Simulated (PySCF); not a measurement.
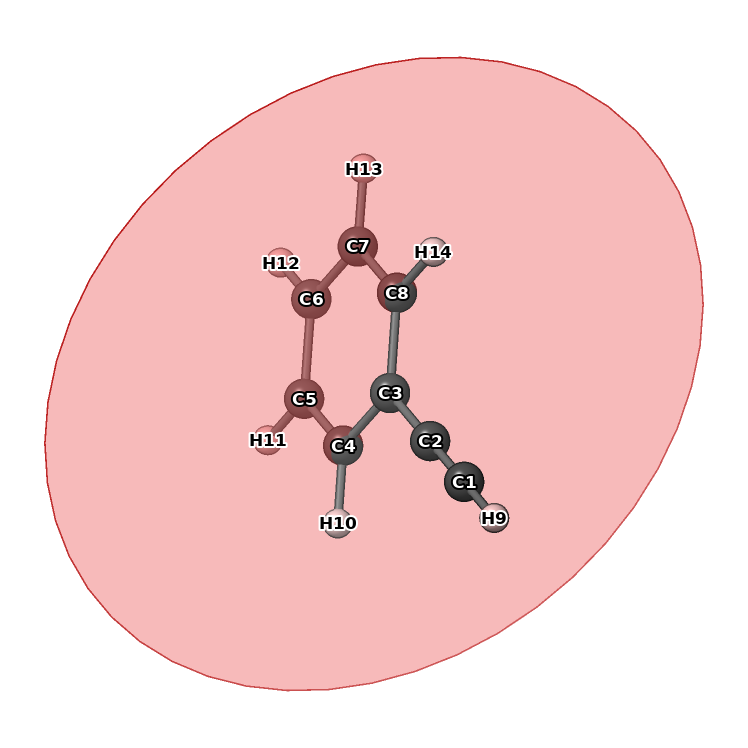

A disc through the centre of mass is drawn in. Atoms fade into the background with distance from the viewer. The computed structure is the end point of a PBE0-D3(BJ)/def2-SVP optimisation. No frequency run is at hand to confirm it as a minimum.

**Is the plane of the disc a mirror plane of the structure?**

No. The point group is C2v, with 1 C2 axis and 2 mirror planes, and this plane isn't one of its mirror planes.

Run time: the PBE0-D3(BJ)/def2-SVP geometry optimisation behind this (14 atoms in its input) needed 23 s of wall time on one thread (processor not recorded).
